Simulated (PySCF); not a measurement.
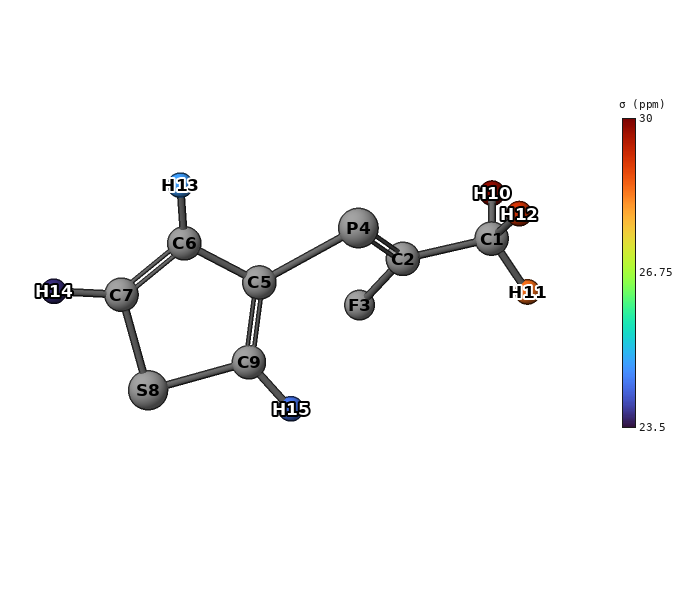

Atoms are coloured by their isotropic NMR shieldings (H only, the others grey). Geometry: a frame of a GFN2-xTB molecular-dynamics simulation, not a minimum. Properties computed with GIAO PBE0/pcSseg-1 NMR shielding, non-relativistic, gas phase (PySCF 2.14.0).

List the isotropic NMR shieldings of the H atoms.

```
atom  σ (ppm)
 H10    29.78
 H11    28.51
 H12    29.11
 H13    24.82
 H14    23.77
 H15    24.44
```

The PBE0/pcSseg-1 NMR shielding run behind this (15 atoms in its input) took 82 s of wall time on one thread (processor not recorded).
